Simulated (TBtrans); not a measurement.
# Transmission: CO in line between two Pb chains

The transmission of CO in line between two Pb chains, at zero bias (PBE in SIESTA and TBtrans, DZP basis). The grey steps count the channels that the perfect lead has open at each energy, the most that could pass. Spin–orbit coupling is left out, which changes the bands of Pb strongly. Both spins are treated alike.

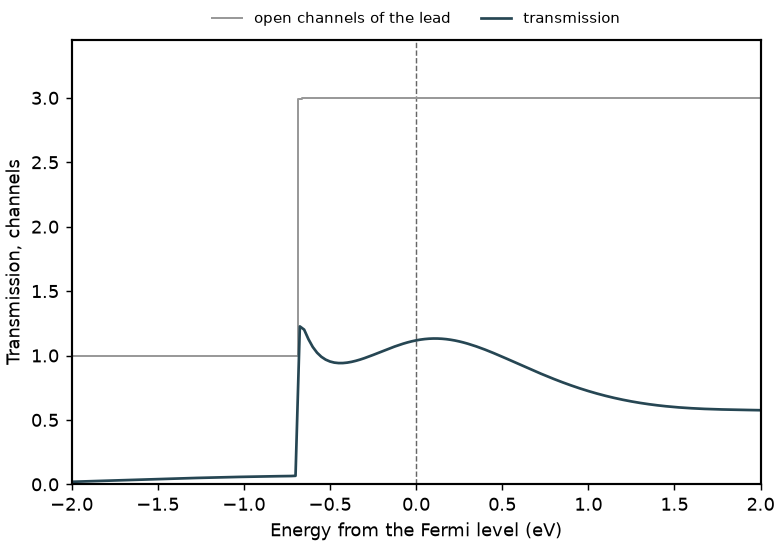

At the Fermi level the lead offers three channels for each spin, of which 1.12 get through. That makes a conductance of 1.12 G₀ (G₀ = 2e²/h). The leads are straight, evenly spaced chains, which a free chain of such atoms needn't be.

Unless a measurement is named, the values are calculated.

The run (TBtrans, transmission, PBE, Pb10CO, 12 atoms, k-mesh 1×1×2, basis DZP, transverse mesh 1×1) took 1.4 s on 4 MPI ranks of Arm Neoverse V2, shared host. The earlier runs whose files it reads are not counted.
